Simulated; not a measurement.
# H₅NOSi···H₂: what the fields show

```yaml
atoms:
  - { symbol: Si, position_ang: [-0.6025, 0.2292, -0.7031] }
  - { symbol: H, position_ang: [-0.6224, -1.3140, 3.1131] }
  - { symbol: H, position_ang: [0.7394, 0.8707, -0.5245] }
  - { symbol: H, position_ang: [-1.2475, 0.6908, -1.9821] }
  - { symbol: N, position_ang: [-0.6119, -1.4980, -0.8494] }
  - { symbol: H, position_ang: [-0.0392, -2.0949, -0.2537] }
  - { symbol: H, position_ang: [-0.7899, -1.9248, -1.7570] }
  - { symbol: O, position_ang: [-1.4112, 0.7397, 0.6808] }
  - { symbol: H, position_ang: [-2.2964, 0.3320, 0.7636] }
  - { symbol: H, position_ang: [-0.7642, -0.7898, 2.5908] }
```

The calculation used RKS PBE-D4/6-31G* in the program.

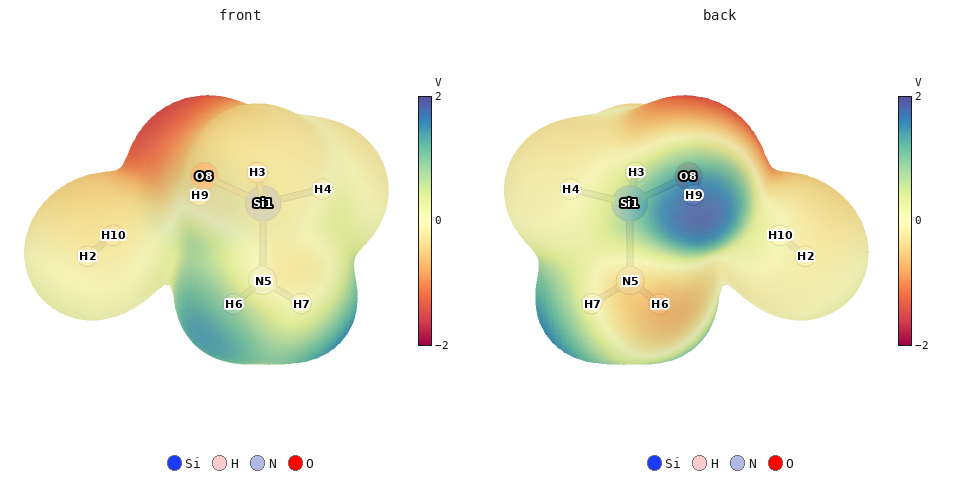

Figure 1. The molecular electrostatic potential painted on the density surface at 0.001 e/bohr³, seen from the front and from behind; red is negative and blue positive.

### Which sites attract a positive test charge, and which a negative one?

A positive charge is drawn to the negative regions and a negative charge to the positive ones. The most negative region (about −1.4 V) lies over O8, the most positive (about +1.8 V) over H9. O8 is a likely acceptor of a hydrogen bond.

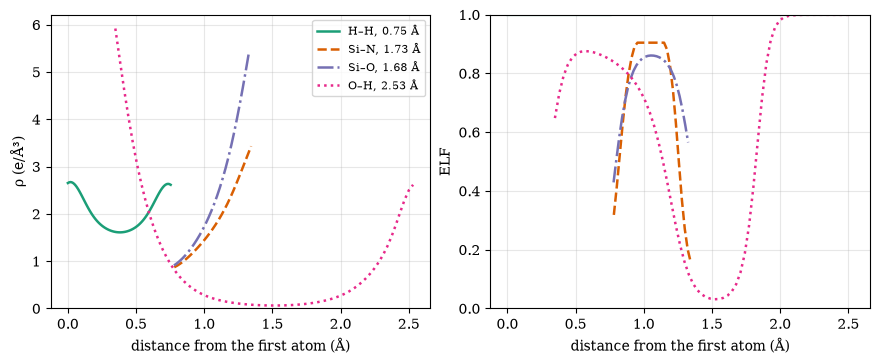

Figure 2. Electron density and electron localisation function along straight lines between neighbouring atoms. The curves leave out the atomic cores.

### What can be read from the curves?

H–H (0.75 Å): ρ is about 1.6 e/Å³ halfway; the ELF peaks at about 1 between the atoms.
Si–N (1.73 Å): ρ at the midpoint is about 1 e/Å³; the ELF peaks at about 0.90 between the atoms, as expected for a shared but strongly polarised pair.
Si–O (1.68 Å): ρ at the midpoint is about 1.1 e/Å³; the ELF peaks at about 0.85 between the atoms, as expected for a shared but strongly polarised pair.
O8···H10 (2.53 Å): the density falls to about 0.06 e/Å³ on the way; the ELF dips to about 0.05 between them: a weak contact between the two molecules.

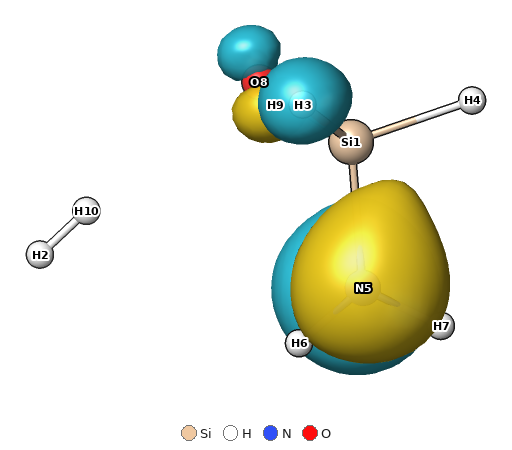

Figure 3. The HOMO at ±0.15 Å⁻³ᐟ² (yellow and cyan are the two phases), seen at a tilt.

### Where does this orbital lie, and at what energy?

It lies mainly on N5 (about 65 %); largely a lone pair of N5. Its energy is −5.88 eV.

The PBE-D4/6-31G* relaxation behind this (10 atoms in its input) took 36 s on one thread of Arm Neoverse V1, with a peak memory of 0.13 GiB. The command was `dft run input.yaml --threads 1 --pin off --max-ram 2048MiB --backend cpu --events-out ev --progress --plain --runs-dir out`. The host was shared, and the program was a development build.
